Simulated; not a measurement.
CH2OZn

The calculation's input:

```
crystal:
  periodic: [false, false, false]
  atoms:
    - {symbol: O, position_ang: [-0.455751, -1.329784, 1.059828]}
    - {symbol: C, position_ang: [-0.612406, -0.611234, 0.100520]}
    - {symbol: Zn, position_ang: [0.738672, 0.830635, -0.226517]}
    - {symbol: H, position_ang: [-1.505505, -0.795531, -0.549079]}
    - {symbol: H, position_ang: [1.834989, 1.905915, -0.384752]}
basis:
  gaussian: {orbitals: def2-TZVPP}
hamiltonian: {xc: pbe0, dispersion: d4}
output: {orbitals: {seedname: orbitals}}
```

Run with:

```sh
dft run in.yaml --threads 2 --pin off --events-out ev --progress --plain --max-ram 4352MiB
```

Geometry: PBE0-D4/def2-TZVP.

These are results of RKS PBE0-D4/def2-TZVPP, not measurements.

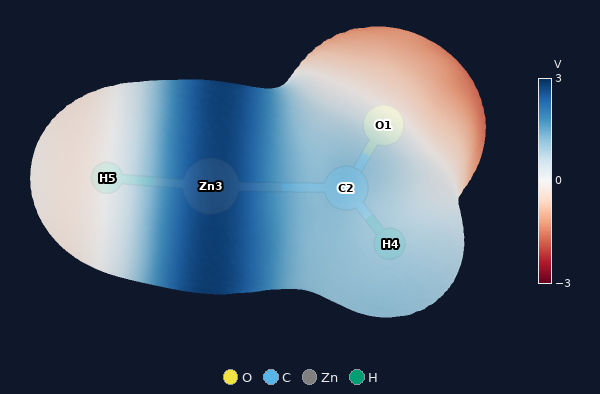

Figure 1. The electrostatic potential painted on the density surface at 0.004 e/bohr³, seen at a tilt; red is negative and blue positive.

Where is the surface potential most negative and most positive?

Answer. The most negative region (about −1.7 V) lies over O1, the most positive (about +2.8 V) over Zn3. O1 is a likely acceptor of a hydrogen bond.

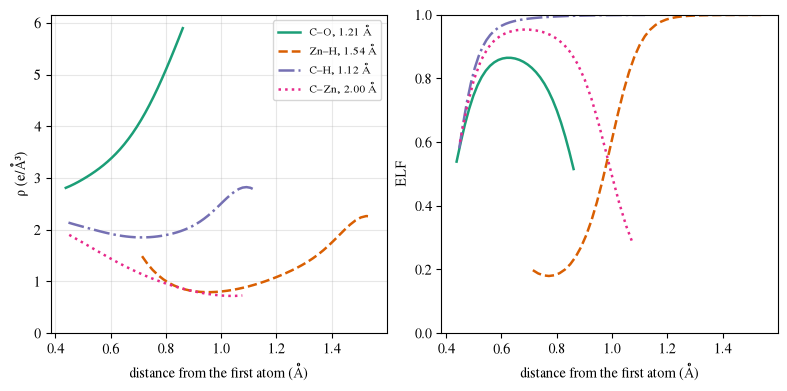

Figure 2. Electron density and electron localisation function along straight lines between neighbouring atoms. The curves leave out the atomic cores.

Compare the contacts.

Answer. C–O (1.21 Å): the density is about 3.4 e/Å³ at the midpoint; the ELF peaks at about 0.85 between the atoms; a multiple bond.
Zn–H (1.54 Å): ρ at the midpoint is about 1.1 e/Å³; the ELF climbs to about 1 towards the hydrogen.
C–H (1.12 Å): ρ at the midpoint is about 2 e/Å³; the ELF climbs to about 1 towards the hydrogen (a covalent bond by its length).
C–Zn (2.00 Å): ρ at the midpoint is about 0.73 e/Å³; the ELF peaks at about 0.95 in the valence shell of C, 0.7 Å from its nucleus, and is about 0.50 at the midpoint.

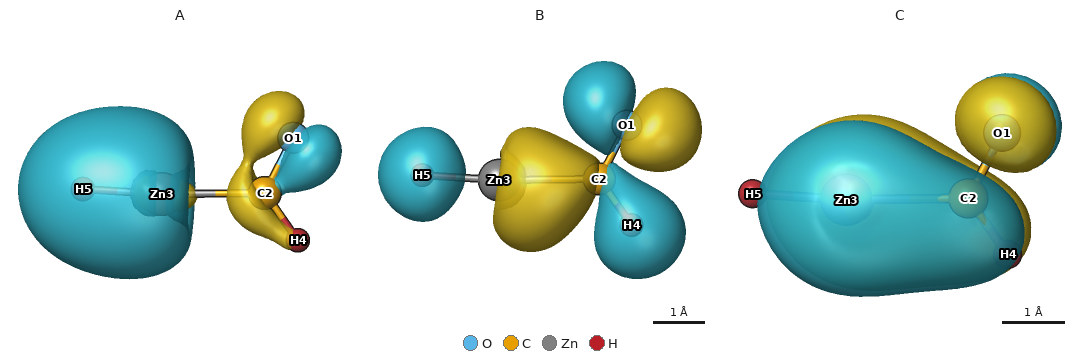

Figure 3. Three frontier orbitals at ±0.08 Å⁻³ᐟ² (yellow and cyan are the two phases), in no order.

Order the three orbitals by energy and name them.

Answer. A is the HOMO−1 (−9.25 eV). By Hirshfeld shares it lies mainly on Zn3 (about 50 %), H5 (about 45 %) and O1 (about 5 %). B is the HOMO (−6.32 eV). Its weight (Hirshfeld) is mainly on O1 (about 45 %), C2 (about 25 %), Zn3 (about 15 %), H4 (about 10 %) and H5 (about 5 %); it is symmetric in the molecular plane (an in-plane orbital: σ, lone-pair or in-plane π type). C is the LUMO (−1.77 eV). By Hirshfeld shares it lies mainly on Zn3 (about 45 %), C2 (about 30 %) and O1 (about 20 %).

What is the HOMO–LUMO gap?

Answer. 4.55 eV between the orbital energies.

Cost: the PBE0-D4/def2-TZVPP run behind this (5 atoms in its input) took 2.2 s (wall time) on 2 threads of Arm Neoverse V1. The host was shared, so the time is rough. The program was a development build.
